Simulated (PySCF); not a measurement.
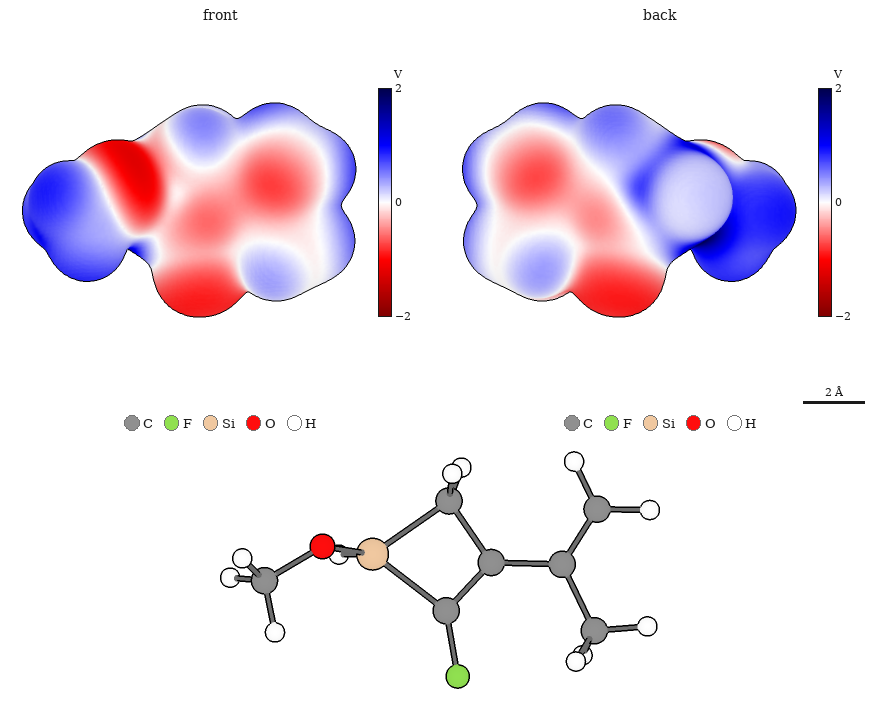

Figure. C$_{7}$H$_{11}$FOSi. The molecular electrostatic potential painted on the density surface at 0.002 e/bohr³, seen from the front and from behind; the colour scale runs from red (negative) to blue (positive). The bare structure is drawn below in the same view.

Geometry: GFN2-xTB.

Theory: PySCF, PBE0/pcSseg-1, SCF density, gas phase, non-relativistic.

```yaml
atoms:
  - { symbol: C, position_ang: [-2.8531, -1.0351, 0.5941] }
  - { symbol: C, position_ang: [-2.1415, 0.0365, 0.2394] }
  - { symbol: C, position_ang: [-2.7415, 1.4104, 0.2007] }
  - { symbol: C, position_ang: [-0.7466, -0.0814, -0.1258] }
  - { symbol: C, position_ang: [0.1667, 0.8398, -0.4930] }
  - { symbol: F, position_ang: [-0.0251, 2.1772, -0.6177] }
  - { symbol: Si, position_ang: [1.5725, -0.3912, -0.7909] }
  - { symbol: O, position_ang: [2.7938, -0.5089, 0.2588] }
  - { symbol: C, position_ang: [4.0302, 0.1459, 0.2696] }
  - { symbol: C, position_ang: [0.0519, -1.3716, -0.1756] }
  - { symbol: H, position_ang: [-2.4236, -2.0208, 0.6232] }
  - { symbol: H, position_ang: [-3.8921, -0.9569, 0.8656] }
  - { symbol: H, position_ang: [-2.2043, 2.0739, 0.8763] }
  - { symbol: H, position_ang: [-2.6600, 1.8283, -0.8015] }
  - { symbol: H, position_ang: [-3.7891, 1.3842, 0.4892] }
  - { symbol: H, position_ang: [2.0101, -0.5109, -2.1795] }
  - { symbol: H, position_ang: [3.8961, 1.2182, 0.4225] }
  - { symbol: H, position_ang: [4.5609, -0.0114, -0.6716] }
  - { symbol: H, position_ang: [4.6183, -0.2655, 1.0902] }
  - { symbol: H, position_ang: [-0.3688, -2.0933, -0.8714] }
  - { symbol: H, position_ang: [0.1365, -1.8503, 0.7968] }
```

Q: Describe the electrostatic potential map.

A: The most negative region (about −1.2 V) lies over O8, the most positive (about +1.7 V) over Si7. O8 is a likely acceptor of a hydrogen bond.

Q: What dipole moment does the calculation give?

A: Its dipole moment is 1.54 D.

Timing: the PBE0/pcSseg-1 NMR shielding run behind this (21 atoms in its input) needed 70 s (wall time) on one thread of Arm Neoverse V1, with a peak memory of 1.1 GiB. The host was shared, so the time is rough.
